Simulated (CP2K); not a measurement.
# CH3F2N (SMILES NC(F)F): a chain of runs, part 2 of 3

CP2K 2026.2.

### Step 3. A geometry optimisation at GFN2-xTB (run 2)

mol.inp reads:

```
&FORCE_EVAL
  METHOD QS
  &DFT
    # Quickstep
    &QS
      METHOD XTB
      EPS_DEFAULT 1.0E-10
      &XTB
        GFN_TYPE TBLITE
        &TBLITE
          METHOD GFN2
        &END TBLITE
        CHECK_ATOMIC_CHARGES F
      &END XTB
    &END QS
    &POISSON
      PERIODIC NONE
      POISSON_SOLVER ANALYTIC
    &END POISSON
    &SCF
      SCF_GUESS ATOMIC
      EPS_SCF 1.0E-06
      MAX_SCF 150
      ADDED_MOS 4
      &DIAGONALIZATION
        ALGORITHM STANDARD
      &END DIAGONALIZATION
      &MIXING
        METHOD DIRECT_P_MIXING
        ALPHA 0.4
      &END MIXING
    &END SCF
    &PRINT
      &MOMENTS
        PERIODIC F
        REFERENCE COM
        MAX_MOMENT 1
      &END MOMENTS
      &MULLIKEN OFF
      &END MULLIKEN
      &HIRSHFELD OFF
      &END HIRSHFELD
    &END PRINT
  &END DFT
  &SUBSYS
    &CELL
      ABC 12.1 12.8 12.4
      PERIODIC NONE
    &END CELL
    &COORD
      UNIT bohr
      N     -0.1981756     1.5581548    -0.6719299
      C      0.1576976    -0.9457512     0.1860624
      F      2.4875221    -1.7469951    -0.4886454
      F     -1.5211917    -2.4836293    -0.9718484
      H      0.7937454     1.9199410    -2.2614523
      H      0.1734088     2.8416832     0.6899409
      H     -0.0232814    -1.3109597     2.2533094
    &END COORD
    &TOPOLOGY
      &CENTER_COORDINATES
      &END CENTER_COORDINATES
    &END TOPOLOGY
  &END SUBSYS
&END FORCE_EVAL

&MOTION
  &GEO_OPT
    OPTIMIZER BFGS
    MAX_ITER 100
    MAX_FORCE 4.5E-04
    RMS_FORCE 3.0E-04
  &END GEO_OPT
  &PRINT
    &TRAJECTORY
      &EACH
        GEO_OPT 1
      &END EACH
    &END TRAJECTORY
    &FORCES ON
      &EACH
        GEO_OPT 1
      &END EACH
    &END FORCES
    &RESTART OFF
    &END RESTART
    &RESTART_HISTORY OFF
    &END RESTART_HISTORY
  &END PRINT
&END MOTION

&GLOBAL
  PROJECT_NAME mol
  RUN_TYPE GEO_OPT
  PRINT_LEVEL LOW
&END GLOBAL
```

The run is started by

```sh
$ OMP_NUM_THREADS=1 cp2k.psmp -i mol.inp > mol.out 2>&1
```

Output:

```text
CP2K| version string:                                       CP2K version 2026.2
 CP2K| Input file name                                                   mol.inp

 GLOBAL| Basis set file name                                           BASIS_SET
 GLOBAL| Potential file name                                           POTENTIAL
 GLOBAL| Coordinate file name                                      __STD_INPUT__
 GLOBAL| Method name                                                        CP2K
 GLOBAL| Project name                                                        mol
 GLOBAL| Run type                                                        GEO_OPT
 GLOBAL| FFT library                                                       FFTW3
 GLOBAL| Diagonalization library                                       ScaLAPACK
 GLOBAL| Global print level                                                  LOW
 GLOBAL| Total number of message passing processes                             1
 GLOBAL| Number of threads for this process                                    1
 GLOBAL| CPU model name                          Intel(R) Xeon(R) Platinum 8488C

 GENERATE|  Preliminary Number of Bonds generated:                             0
 GENERATE|  Achieved consistency in connectivity generation.

                  #####   #####        #     #   #     #       #
                 #     # #     #      #    ##### #     #   # #####  ####
                 #     # #           #       #   ###   #       #   #    #
                 #     #  #####     #        #   #  #  #   #   #   ######
                 #   # #       #   #         #   #   # #   #   #   #
                 #    #  #     #  #          #   #  #  # # #   #    #   #
                  #### #  #####  #           #   ###   ##  #   #     ###

                                   GFN2-xTB
                                 Version 0.0

 TOTAL NUMBERS AND MAXIMUM NUMBERS

  Total number of            - Atomic kinds:                                   4
                             - Atoms:                                          7
                             - Shell sets:                                    11
                             - Shells:                                        11
                             - Primitive Cartesian functions:                 41
                             - Cartesian basis functions:                     19
                             - Spherical basis functions:                     19

  Maximum angular momentum of the orbital basis functions:                     1

 SCF PARAMETERS         Density guess:                                    ATOMIC
                        --------------------------------------------------------
                        max_scf:                                             150
                        max_scf_history:                                       0
                        max_diis:                                              4
                        --------------------------------------------------------
                        eps_scf:                                        1.00E-06
                        eps_scf_history:                                0.00E+00
                        eps_diis:                                       1.00E-01
                        eps_eigval:                                     1.00E-05
                        --------------------------------------------------------
                        level_shift [a.u.]:                             0.000000
                        added MOs                                         6    0
                        --------------------------------------------------------
                        Mixing method:                           DIRECT_P_MIXING
                        --------------------------------------------------------
                        Smear method:                                FERMI_DIRAC
                        Electronic temperature [K]:                        300.0
                        Electronic temperature [a.u.]:                  9.50E-04
                        Accuracy threshold:                             1.00E-06
                        --------------------------------------------------------
                        No outer SCF

 BFGS| Use rational function optimization for step estimation:                NO
 BFGS| Use model Hessian for initial guess:                                  YES
 BFGS| Restart Hessian:                                                       NO
 BFGS| Trust radius:                                                       0.472

 *******************************************************************************
 ***                     STARTING GEOMETRY OPTIMIZATION                      ***
 ***                                   BFGS                                  ***
 *******************************************************************************

 Extrapolation method: initial_guess

 Number of electrons:                                                         26
 Number of occupied orbitals:                                                 13
 Number of molecular orbitals:                                                19

 Number of orbital functions:                                                 19
 Number of independent orbital functions:                                     19

 SCF WAVEFUNCTION OPTIMIZATION

[... 19 lines left out ...]
  Self-consistent dispersion energy:                           -0.00211636415193
[... 10 lines left out ...]
 TB_DIPOLE| Moment [a.u.]           0.04674878       0.87031768       0.44213734
[... 43 lines left out ...]
  Electrostatic energy:                                         0.03502775868324
[... 10 lines left out ...]
 TB_DIPOLE| Ref. Point [Bohr]      11.23906353      10.89467388      11.21003038
[... 24 lines left out ...]
 OPT| RMS step size is converged                                              NO
[... 40 lines left out ...]
  Repulsive potential energy:                                   0.08655676023869
[... 10 lines left out ...]
 TB_DIPOLE| Dipole type                                             non-periodic
[... 24 lines left out ...]
 OPT| Convergence limit for RMS step size                           0.0015000000
[... 40 lines left out ...]
  Core Hamiltonian energy:                                    -16.17267740043185
[... 9 lines left out ...]
  Total energy (extrapolated to T->0):                        -16.05173280413727
[... 23 lines left out ...]
 OPT| Maximum step size is converged                                          NO
[... 41 lines left out ...]
  *** SCF run converged in     8 steps ***
[... 10 lines left out ...]
  Total energy:                                               -16.05208433439114
[... 23 lines left out ...]
 OPT| Convergence limit for maximum step size                       0.0030000000
[... 31 lines left out ...]
  Step     Update method      Time    Convergence         Total energy    Change
[... 19 lines left out ...]
  Fermi energy:                                                -0.03048906894877
[... 15 lines left out ...]
 OPT| Total energy [hartree]                                      -16.0523031824
[... 22 lines left out ...]
 OPT| RMS gradient is converged                                               NO
[... 37 lines left out ...]
  Electronic entropic energy:                                  -0.00000000000000
[... 9 lines left out ...]
 TB_DIPOLE| Derivative [a.u.]       0.00000000       0.00000000       0.00000000
[... 28 lines left out ...]
 OPT| Convergence limit for RMS gradient                            0.0003000000
[... 36 lines left out ...]
  Non-self consistent dispersion energy:                        0.00000019354630
[... 10 lines left out ...]
 TB_DIPOLE| Moment [Debye]         -0.31878088       2.49998529       0.96107613
[... 26 lines left out ...]
 OPT| Maximum gradient is converged                                           NO
[... 38 lines left out ...]
  Self-consistent dispersion energy:                           -0.00210726954754
[... 10 lines left out ...]
 TB_DIPOLE| Moment [a.u.]          -0.12750174       0.93994495       0.37139906
[... 26 lines left out ...]
 OPT| Convergence limit for maximum gradient                        0.0004500000
[... 38 lines left out ...]
  Electrostatic energy:                                         0.03565967141028
[... 10 lines left out ...]
 TB_DIPOLE| Ref. Point [Bohr]      11.31306422      10.92514523      11.24644177
[... 24 lines left out ...]
 OPT| RMS step size is converged                                              NO
[... 40 lines left out ...]
  Repulsive potential energy:                                   0.08645672285691
[... 10 lines left out ...]
 TB_DIPOLE| Dipole type                                             non-periodic
[... 24 lines left out ...]
 OPT| Convergence limit for RMS step size                           0.0015000000
[... 39 lines left out ...]
  Core Hamiltonian energy:                                    -16.17455812065596
[... 9 lines left out ...]
  Total energy (extrapolated to T->0):                        -16.05339721607863
[... 23 lines left out ...]
 OPT| Maximum step size is converged                                          NO
[... 40 lines left out ...]
  *** SCF run converged in     7 steps ***
[... 10 lines left out ...]
  Total energy:                                               -16.05340167192053
[... 23 lines left out ...]
 OPT| Convergence limit for maximum step size                       0.0030000000
[... 31 lines left out ...]
  Step     Update method      Time    Convergence         Total energy    Change
[... 18 lines left out ...]
  Fermi energy:                                                -0.02468004101684

  Total energy:                                               -16.05340594587322
  Total energy (extrapolated to T->0):                        -16.05340594587322

 TB_DIPOLE| Dipole type                                             non-periodic
 TB_DIPOLE| Ref. Point [Bohr]      11.31632384      10.92920545      11.25124895
 TB_DIPOLE| Moment [a.u.]          -0.12439121       0.90702951       0.36013085
 TB_DIPOLE| Moment [Debye]         -0.31617090       2.30543883       0.91536123
 TB_DIPOLE| Derivative [a.u.]       0.00000000       0.00000000       0.00000000

 ENERGY| Total FORCE_EVAL ( QS ) energy [hartree]            -16.053405945873219

 OPT| **************************************************************************
 OPT| Step number                                                             13
 OPT| Optimization method                                                   BFGS
 OPT| Total energy [hartree]                                      -16.0534059459
 OPT| Effective energy change [hartree]                            -0.0000042740
 OPT| Predicted energy change [hartree]                            -0.0000037340
 OPT| Scaling factor                                                0.0000000000
 OPT| Step size                                                     0.0023356252
 OPT| Trust radius                                                  0.4724315332
 OPT| Decrease in energy                                                     YES
 OPT| Used time [s]                                                        0.018
 OPT|
 OPT| Maximum step size                                             0.0023356252
 OPT| Convergence limit for maximum step size                       0.0030000000
 OPT| Maximum step size is converged                                         YES
 OPT|
 OPT| RMS step size                                                 0.0009961178
 OPT| Convergence limit for RMS step size                           0.0015000000
 OPT| RMS step size is converged                                             YES
 OPT|
 OPT| Maximum gradient                                              0.0002069015
 OPT| Convergence limit for maximum gradient                        0.0004500000
 OPT| Maximum gradient is converged                                          YES
 OPT|
 OPT| RMS gradient                                                  0.0000864290
 OPT| Convergence limit for RMS gradient                            0.0003000000
 OPT| RMS gradient is converged                                              YES
 OPT| **************************************************************************
 OPT| Estimated peak process memory after this step [MiB]                    190

 *******************************************************************************
 ***                    GEOMETRY OPTIMIZATION COMPLETED                      ***
 *******************************************************************************

 write_final_structure: Optimization converged, writing XYZ file gladly:
  mol-FINAL-1_13.xyz

 write_final_structure: Optimization converged, writing CIF file gladly:
  mol-FINAL-1_13.cif

 write_final_structure: Done!

                    Reevaluating energy at the minimum

 Extrapolation method: ASPC

 Number of electrons:                                                         26
 Number of occupied orbitals:                                                 13
 Number of molecular orbitals:                                                19

 Number of orbital functions:                                                 19
 Number of independent orbital functions:                                     19

 SCF WAVEFUNCTION OPTIMIZATION

  Step     Update method      Time    Convergence         Total energy    Change
  ------------------------------------------------------------------------------
     1 TBLite/Diag 0.40E+00    0.0     0.00000006       -16.0534059459 -1.61E+01

  *** SCF run converged in     1 steps ***

  Core Hamiltonian energy:                                    -16.17416821592238
  Repulsive potential energy:                                   0.08720427417132
  Electrostatic energy:                                         0.03566650313661
  Self-consistent dispersion energy:                           -0.00210869244543
  Non-self consistent dispersion energy:                        0.00000018518664
  Correction for halogen bonding:                               0.00000000000000
  Electronic entropic energy:                                  -0.00000000000000
  Fermi energy:                                                -0.02468003270125

  Total energy:                                               -16.05340594587324
  Total energy (extrapolated to T->0):                        -16.05340594587324

 TB_DIPOLE| Dipole type                                             non-periodic
 TB_DIPOLE| Ref. Point [Bohr]      11.31632384      10.92920545      11.25124895
 TB_DIPOLE| Moment [a.u.]          -0.12439117       0.90702943       0.36013070
 TB_DIPOLE| Moment [Debye]         -0.31617079       2.30543862       0.91536086
 TB_DIPOLE| Derivative [a.u.]       0.00000000       0.00000000       0.00000000

 ENERGY| Total FORCE_EVAL ( QS ) energy [hartree]            -16.053405945873237

 MEMORY| Estimated peak process memory [MiB]                                 191

 -------------------------------------------------------------------------------
 -                                                                             -
 -                                T I M I N G                                  -
 -                                                                             -
 -------------------------------------------------------------------------------
 SUBROUTINE                       CALLS  ASD         SELF TIME        TOTAL TIME
                                MAXIMUM       AVERAGE  MAXIMUM  AVERAGE  MAXIMUM
 CP2K                                 1  1.0    0.003    0.003    0.277    0.277
 cp_geo_opt                           1  2.0    0.000    0.000    0.270    0.270
 geoopt_bfgs                          1  3.0    0.002    0.002    0.270    0.270
 cp_eval_at                          15  4.0    0.001    0.001    0.259    0.259
 qs_forces                           14  5.0    0.001    0.001    0.252    0.252
 qs_energies                         15  5.9    0.001    0.001    0.237    0.237
 scf_env_do_scf                      15  6.9    0.000    0.000    0.171    0.171
 scf_env_do_scf_inner_loop          113  8.0    0.015    0.015    0.171    0.171
 qs_scf_new_mos                     113  9.0    0.001    0.001    0.126    0.126
 cp_dbcsr_plus_fm_fm_t              142 10.8    0.001    0.001    0.080    0.080
 dbcsr_multiply_generic             202 12.0    0.005    0.005    0.074    0.074
 calculate_dm_sparse                128 10.0    0.001    0.001    0.073    0.073
 init_scf_run                        15  6.9    0.000    0.000    0.043    0.043
 make_m2s                           404 13.0    0.003    0.003    0.041    0.041
 scf_env_initial_rho_setup           15  7.9    0.000    0.000    0.040    0.040
 -------------------------------------------------------------------------------

 -------------------------------------------------------------------------------
```

Wall time 1.1 s (1 thread of Intel Xeon Platinum 8488C (Sapphire Rapids), shared host); peak memory 0.19 GiB.

The path in brief:

```
step  energy from the first frame kept (eV)  largest force (eV/Å)
   1                                 0.0000                0.8667
   2                                -0.0193                0.3393
   3                                -0.0292                0.2025
   4                                -0.0387                0.2366
   5                                -0.0447                0.2933
   6                                -0.0563                0.4220
   7                                -0.0638                0.4568
   8                                -0.0711                0.2529
   9                                -0.0735                0.2428
  10                                -0.0738                0.1666
  11                                -0.0745                0.0764
  12                                -0.0746                0.1040
  13                                -0.0747                0.0136
  14                                -0.0747                0.0136
```

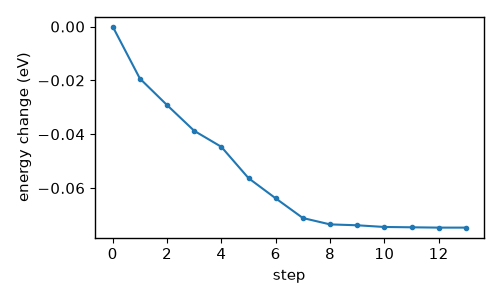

Energy along the run.

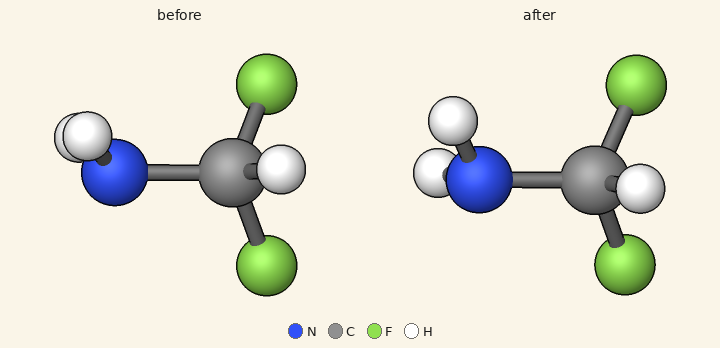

Before and after, at one scale.

After the run. Bond lengths: N1–C2 1.394 Å, C2–F3 1.387 Å, C2–F4 1.348 Å, N1–H5 1.013 Å, N1–H6 1.009 Å, C2–H7 1.101 Å. Angles: N1–C2–F3 114.0°, N1–C2–F4 110.1°, F3–C2–F4 104.4°, N1–C2–H7 112.6°, F3–C2–H7 106.6°, F4–C2–H7 108.8°, C2–N1–H5 112.1°, C2–N1–H6 113.1°, H5–N1–H6 111.0°.

(Continued in part 3 of 3.)
